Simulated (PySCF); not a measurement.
Input file:

```
{"job": {"kind": "nmr", "xc": "PBE0", "basis": "pcSseg-1"}, "charge": 0, "multiplicity": 1}
C     -2.155363     0.463286     1.039483
C     -1.828266    -0.068915    -0.126804
Si    -0.084655    -0.406196    -0.729002
O      0.846816     0.105200     0.497638
C      2.236497     0.091764     0.587019
H     -1.397278     0.749044     1.749660
H     -3.178774     0.636996     1.338840
H     -2.618356    -0.343652    -0.814824
H      0.130899    -1.836171    -0.996481
H      0.215395     0.334259    -1.963568
H      2.685904     0.690260    -0.209704
H      2.623849    -0.927760     0.513601
H      2.518943     0.512372     1.553313
```

Launched as:

```sh
OMP_NUM_THREADS=1 python probes_run.py task.json out
```

Geometry: GFN2-xTB.

These are results of PBE0/pcSseg-1, SCF density, gas phase, non-relativistic in PySCF 2.14.0, not measurements.

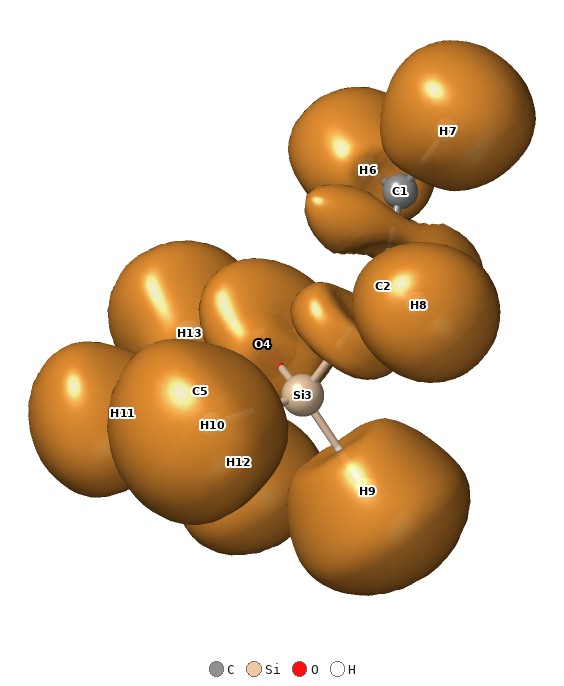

C3H8OSi. Isosurface of the electron localisation function at 0.75 (orange), seen at an oblique angle. Core shells and regions of very low density are left out.

**Where are the electrons localised?**

At this value the surface marks out one region between bonded C–C atoms (shared pairs), one region between bonded C–Si atoms (shared pairs), eight regions around hydrogen nuclei and one region on O in which the atom's valence shell and bonds are merged. Profiles from the grid: C–C (1.32 Å): the ELF peaks at about 0.90 between the atoms: a multiple bond. C–O (1.39 Å): the ELF peaks at about 0.85 between the atoms; a shared but strongly polarised pair.

Time and hardware: the PBE0/pcSseg-1 NMR shielding run behind this (13 atoms in its input) needed 10 s on one thread of Intel Xeon 6975P-C, with a peak memory of 0.63 GiB. The host was shared with other jobs.
